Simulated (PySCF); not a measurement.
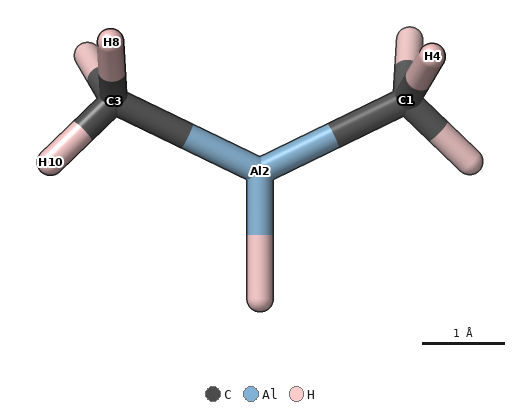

*The input geometry (stick view, seen on its broad side; atoms are numbered from 1 in the order of the input). Sticks mark near contacts.*

**C2H7Al: geometry relaxation**

The run: geometry relaxation of C2H7Al. Method and program: PBE0-D3(BJ)/def2-SVPD geometry optimisation, gas phase (PySCF 2.14.0).

The input
```
{"job": {"xc": "PBE0", "basis": "def2-SVPD", "d3": "d3bj", "grid": 2, "kind": "geom"}, "charge": 0, "multiplicity": 1}
C      0.546824     1.448666    -0.929802
Al     0.515454    -0.052694     0.375594
C     -0.907747    -1.412428     0.666307
H     -0.203927     2.220108    -0.721947
H      0.370391     1.129685    -1.963918
H      1.521147     1.953503    -0.918715
H      1.766539    -0.178838     1.287989
H     -1.897159    -0.974096     0.842321
H     -1.030785    -2.099487    -0.179005
H     -0.680738    -2.034419     1.541175
```

The first line tells a small driver script what to run in PySCF; the rest is the geometry in Å.

Run on 1 CPU thread, shared host.

Launched with:
```bash
OMP_NUM_THREADS=1 python <driver script> task.json out
```

Output
```
step   0  E = -322.50508769  max force = 0.010326
step   1  E = -322.50704058  max force = 0.006980
step   2  E = -322.50732510  max force = 0.002048
step   3  E = -322.50740840  max force = 0.000844
step   4  E = -322.50744151  max force = 0.000614
step   5  E = -322.50744516  max force = 0.000200
optimisation converged
```

Trajectory as extended XYZ (Å, eV, eV/Å), 6 frames, from step=0 to step=5
```
10
Properties=species:S:1:pos:R:3:forces:R:3 step=0 energy=-8775.81043
C     0.5468    1.4487   -0.9298   -0.0233  -0.3858   0.2449
Al    0.5154   -0.0527    0.3756   -0.5310   0.0537  -0.3871
C    -0.9077   -1.4124    0.6663    0.2735   0.3698  -0.0624
H    -0.2039    2.2201   -0.7219   -0.2139   0.1069   0.0848
H     0.3704    1.1297   -1.9639   -0.0887  -0.1152  -0.1883
H     1.5212    1.9535   -0.9187    0.1477   0.0079   0.0697
H     1.7665   -0.1788    1.2880    0.5106  -0.0526   0.3731
H    -1.8972   -0.9741    0.8423   -0.1941   0.1452  -0.0175
H    -1.0308   -2.0995   -0.1790    0.0051  -0.0905  -0.2394
H    -0.6807   -2.0344    1.5412    0.1141  -0.0394   0.1223
10
Properties=species:S:1:pos:R:3:forces:R:3 step=1 energy=-8775.86357
C     0.5134    1.3927   -0.9035    0.1448  -0.0794   0.1133
Al    0.5877   -0.0600    0.4283   -0.3589   0.0370  -0.2621
C    -0.8854   -1.3551    0.6320    0.1577   0.0509   0.1130
H    -0.2693    2.1352   -0.6805   -0.0724  -0.0116   0.0457
H     0.3076    1.0311   -1.9233   -0.0490  -0.0689  -0.0204
H     1.4669    1.9407   -0.9438    0.0286   0.0351  -0.0081
H     1.8615   -0.1887    1.3574    0.1503  -0.0156   0.1096
H    -1.8642   -0.8723    0.7798   -0.0254   0.0772  -0.0351
H    -1.0000   -2.0116   -0.2454    0.0249   0.0145  -0.0813
H    -0.7182   -2.0120    1.4989   -0.0006  -0.0393   0.0254
10
Properties=species:S:1:pos:R:3:forces:R:3 step=2 energy=-8775.87132
C     0.5102    1.3808   -0.8968    0.1053   0.0331   0.0018
Al    0.5897   -0.0599    0.4298   -0.0636   0.0068  -0.0470
C    -0.8780   -1.3437    0.6286    0.0261  -0.0450   0.0980
H    -0.2831    2.1120   -0.6660   -0.0219  -0.0192   0.0150
H     0.2923    1.0056   -1.9107   -0.0221  -0.0205   0.0095
H     1.4586    1.9391   -0.9489   -0.0307   0.0099  -0.0194
H     1.8741   -0.1897    1.3664    0.0168  -0.0018   0.0122
H    -1.8532   -0.8468    0.7645    0.0058   0.0213  -0.0222
H    -0.9866   -1.9885   -0.2601    0.0113   0.0198  -0.0236
H    -0.7239   -2.0090    1.4931   -0.0269  -0.0045  -0.0244
10
Properties=species:S:1:pos:R:3:forces:R:3 step=3 energy=-8775.87358
C     0.5104    1.3746   -0.8929    0.0427   0.0310  -0.0171
Al    0.5978   -0.0604    0.4358    0.0365  -0.0036   0.0262
C    -0.8727   -1.3380    0.6290   -0.0085  -0.0339   0.0434
H    -0.2929    2.0934   -0.6551   -0.0034  -0.0092   0.0040
H     0.2795    0.9870   -1.8997   -0.0058  -0.0015   0.0072
H     1.4494    1.9457   -0.9618   -0.0248   0.0040  -0.0153
H     1.8858   -0.1903    1.3745   -0.0256   0.0027  -0.0187
H    -1.8437   -0.8288    0.7520    0.0057   0.0004  -0.0071
H    -0.9758   -1.9702   -0.2701    0.0047   0.0093  -0.0036
H    -0.7377   -2.0130    1.4884   -0.0215   0.0009  -0.0190
10
Properties=species:S:1:pos:R:3:forces:R:3 step=4 energy=-8775.87449
C     0.5097    1.3689   -0.8895    0.0025   0.0059  -0.0053
Al    0.6102   -0.0612    0.4448    0.0316  -0.0033   0.0229
C    -0.8679   -1.3328    0.6289   -0.0051  -0.0060   0.0035
H    -0.3021    2.0761   -0.6451    0.0041   0.0002   0.0004
H     0.2672    0.9700   -1.8892    0.0031   0.0039   0.0017
H     1.4383    1.9528   -0.9764   -0.0073   0.0042  -0.0085
H     1.8981   -0.1907    1.3829   -0.0231   0.0026  -0.0170
H    -1.8345   -0.8126    0.7402    0.0025  -0.0054   0.0026
H    -0.9655   -1.9532   -0.2792    0.0021  -0.0004   0.0040
H    -0.7535   -2.0173    1.4827   -0.0104  -0.0020  -0.0045
10
Properties=species:S:1:pos:R:3:forces:R:3 step=5 energy=-8775.87458
C     0.5101    1.3691   -0.8894   -0.0056  -0.0041   0.0004
Al    0.6121   -0.0611    0.4461    0.0103  -0.0010   0.0074
C    -0.8669   -1.3332    0.6299    0.0000   0.0051  -0.0050
H    -0.3027    2.0746   -0.6434    0.0018   0.0015  -0.0004
H     0.2654    0.9689   -1.8880    0.0010   0.0029  -0.0007
H     1.4364    1.9557   -0.9806   -0.0012   0.0002  -0.0015
H     1.8987   -0.1902    1.3829   -0.0041   0.0007  -0.0031
H    -1.8332   -0.8121    0.7391   -0.0010  -0.0032   0.0014
H    -0.9630   -1.9521   -0.2793    0.0003  -0.0020   0.0015
H    -0.7569   -2.0195    1.4827   -0.0014  -0.0002  -0.0001
```

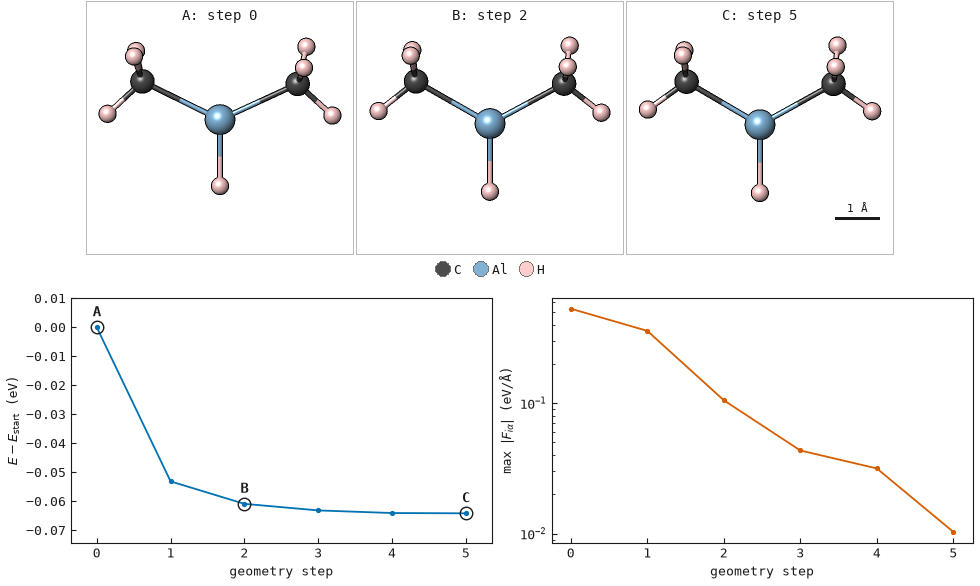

*Frames of the relaxation (ball-and-stick view, seen at a tilt) above the curves, on which the letters mark them (steps are counted from 0).*

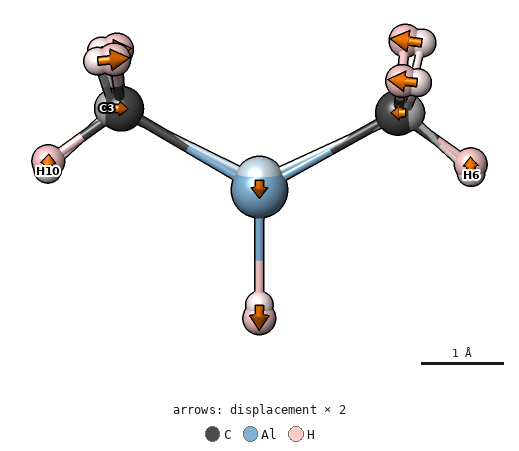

*Start (faint) and end (solid) with the displacements as orange arrows, magnified 2 times (ball-and-stick view, seen at a tilt). The two geometries are laid on each other by the best rigid fit.*

The largest moves after the best rigid fit, 0.21 Å, are those of H5 and H8. By element the largest moves are H 0.21 Å, Al 0.12 Å, C 0.10 Å. Among the contacts that change: Al2–H7 1.554 → 1.597 Å, Al2–C3 1.990 → 1.959 Å, C1–H4 1.096 → 1.104 Å. Among the angles that change: C1–Al2–C3 128.5° → 119.9°, C1–Al2–H7 115.7° → 120.1°, Al2–C1–H6 110.8° → 113.7°. Over 5 geometry steps the energy falls by 0.064 eV. The largest force component goes from 0.53 to 0.01 eV/Å. (Atoms are counted from 1 in the order of the input.)

Results in brief

```tsv
quantity	value
outcome	converged
total energy	−322.507445 hartree
dipole moment	0.68 D
point group	C2
wall time	46 s
peak memory	0.55 GiB
```

Hardware used: one thread of Arm Neoverse N1. The machine was shared with other jobs.
